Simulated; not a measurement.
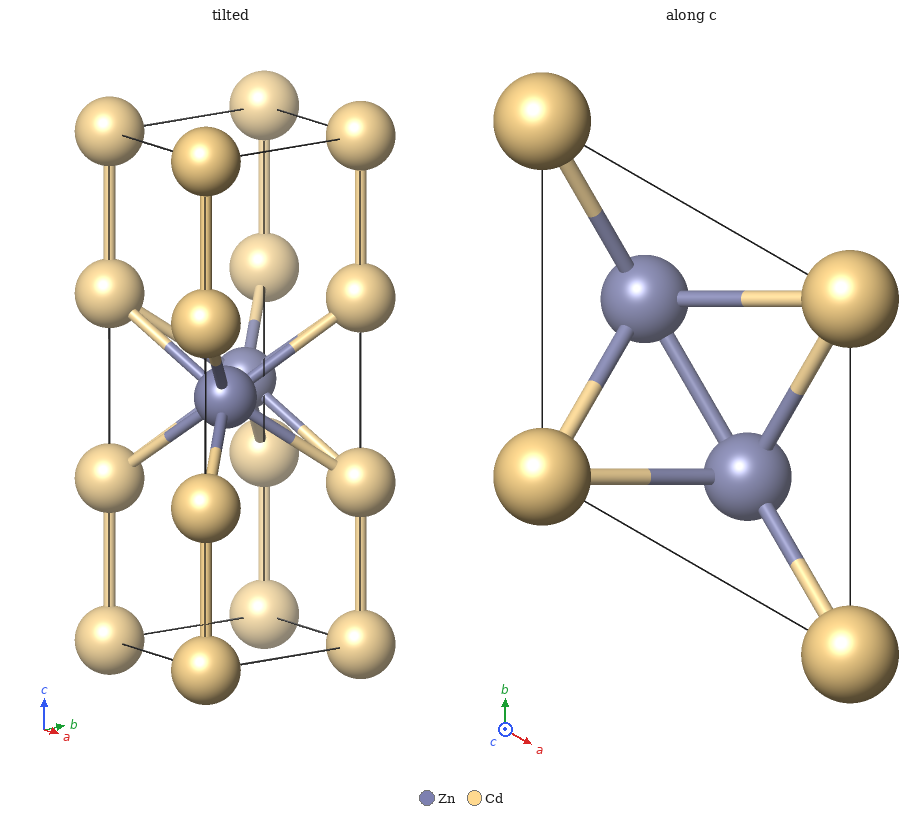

Crystal structure, ball-and-stick style, seen slightly off an axis and along the c axis. The conventional unit cell is drawn as a box. Cell: a = 4.32 Å, b = 4.32 Å, c = 8.75 Å, α = 90.00°, β = 90.00°, γ = 120.00°.

Its origin is a random cell made by a generator, so it need not be a real form of the compound. Earlier steps of the study, as a rule a relaxation of our own, may have changed the cell and positions, so they can lie some per cent off the listed ones. An electronic-structure calculation with the program was run on it.

### Give a description of the structure.

The formula is Zn₂Cd₃. The structure has P6/mmm (No. 191) symmetry and a primitive hexagonal lattice. The cell has 5 atoms, namely 2 Zn, 3 Cd. The numbers of neighbours within bonding distance are Zn 9 and Cd 2 to 7 (mean 5.3).

Run with DFT PBE, scalar-relativistic, plane waves, PAW and these settings: a 420 eV plane-wave basis, Brillouin-zone sampling on a 12×12×6 mesh, Gaussian smearing of 0.1 eV, no spin polarisation.

### Does it come out as a metal, or with a gap?

A metal: bands cross the Fermi level.

### What charge does Bader's analysis assign to each element?

Zn -0.11 e; Cd +0.07 e.

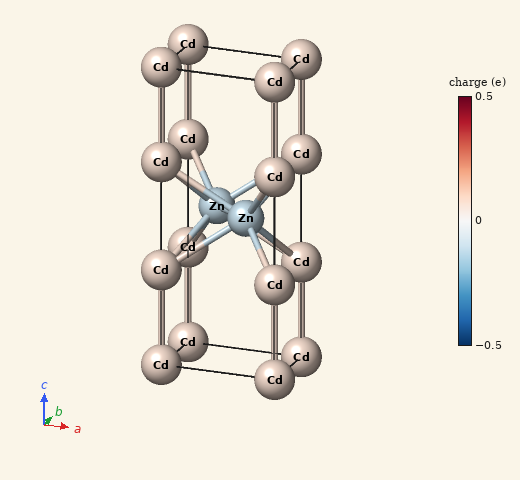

The atoms coloured by those charges. The run's cell of 5 atoms is drawn.

### Is the structure relaxed at this level of theory?

Yes. The largest force is 0.01 eV/Å. The pressure is 0.0 GPa, close to zero.

The PBE single point behind this (5 atoms in its input) needed 3.8 min of wall time on one thread of Intel Xeon at 2.5 GHz (Skylake/Cascade Lake), with a peak memory of 0.89 GiB. Launch command: `dft run input.yaml --threads 1 --pin off --max-ram 2560MiB --backend cpu --events-out ev --progress --plain --runs-dir out`. The host was shared with other jobs. The program was a development build.
